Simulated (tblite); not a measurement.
Run report: C2H2F2N, polarizability calculation

- system: C2H2F2N, multiplicity 2
- method: GFN1-xTB, U-SCC (tblite 0.8.0)

The geometry comes from this level: GFN2-xTB.

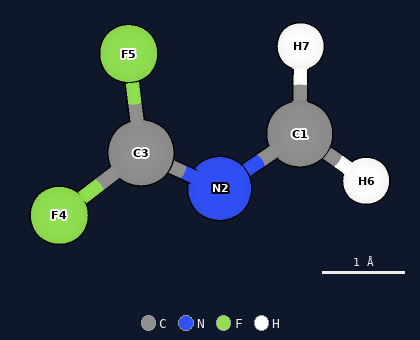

*The structure (ball-and-stick view, seen at an oblique angle; atoms are numbered from 1 in the order of the input).*

### Results in brief

- outcome: converged
- total energy: −18.694982 hartree
- basis functions: 24
- largest force: 1.325 eV/Å
- dipole moment: 1.82 D
- hardware: 1 thread of Intel Xeon @ 2.70GHz, 189 GiB of memory available, shared host
- peak memory: 0.067 GiB

### Input (script.py)
```python
import json
import numpy as np
from tblite.interface import Calculator
from tblite.library import ffi
from tblite.interface import symbols_to_numbers

symbols = list(map(str, np.loadtxt("geom.xyz", skiprows=2, usecols=0, dtype=str, ndmin=1)))
numbers = np.array(symbols_to_numbers(symbols))
positions = np.loadtxt("geom.xyz", skiprows=2, usecols=(1, 2, 3), ndmin=2) / 0.52917721

def dipole(field):
    tb = Calculator("GFN1-xTB", numbers, positions, charge=0, uhf=1)
    tb.set("verbosity", 0)
    tb.set("accuracy", 0.01)
    tb.add("spin-polarization", 1.0)
    tb.add("electric-field", ffi.new("double[3]", list(field)))
    return tb.singlepoint()

F = 0.001  # field step, atomic units
result = dipole([0.0, 0.0, 0.0])
alpha = np.array([(dipole(F * v).get('dipole') - dipole(-F * v).get('dipole')) / (2 * F) for v in np.eye(3)])
print(f"E = {result.get('energy'):.8f} Eh")
print("polarizability tensor (bohr^3)")
for row in alpha:
    print("".join(f"{v:12.4f}" for v in row))
w = np.linalg.eigvalsh((alpha + alpha.T) / 2)
print("principal values", np.round(w, 3), " isotropic %.3f" % w.mean())
out = {k: np.asarray(result.get(k)).tolist() for k in ("energy", "gradient", "charges", "dipole", "orbital-energies", "orbital-occupations")}
out.update(symbols=symbols, positions=(positions * 0.529177210903).tolist(), alpha=alpha.tolist())
json.dump(out, open("results.json", "w"))
```

### File geom.xyz
```
7

C      0.197830     0.742970     0.949940
N     -0.528610    -0.135140     0.305710
C     -0.277460    -0.710900    -0.792830
F     -1.029680    -1.684470    -1.260700
F      0.680660    -0.414240    -1.684400
H     -0.273310     1.245090     1.773950
H      1.230560     0.956700     0.708330
```

Command:
```bash
python script.py
```

### The program's output
```
E = -18.69498195 Eh
polarizability tensor (bohr^3)
     14.0926      6.0421      0.8476
      6.0421     21.0690     14.7928
      0.8476     14.7927     27.5121
principal values [ 6.617 15.852 40.205]  isotropic 20.891
```

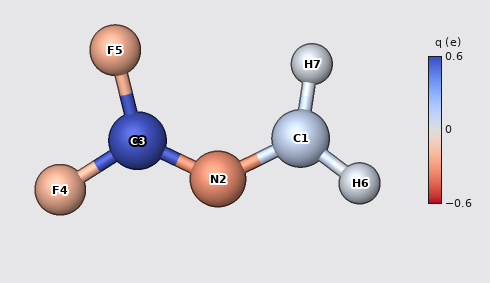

*Mulliken charges, as the colour of each atom (ball-and-stick view, seen on its broad side; atoms are numbered from 1 in the order of the input).*

By element: C +0.10 to +0.57, N −0.31, F −0.23 to −0.21 and H +0.04 e.

Run time: the tblite run behind this (7 atoms in its input) took 0.23 s of wall time on one thread of Intel Xeon at 2.7 GHz. The machine was shared, so the time is rough.
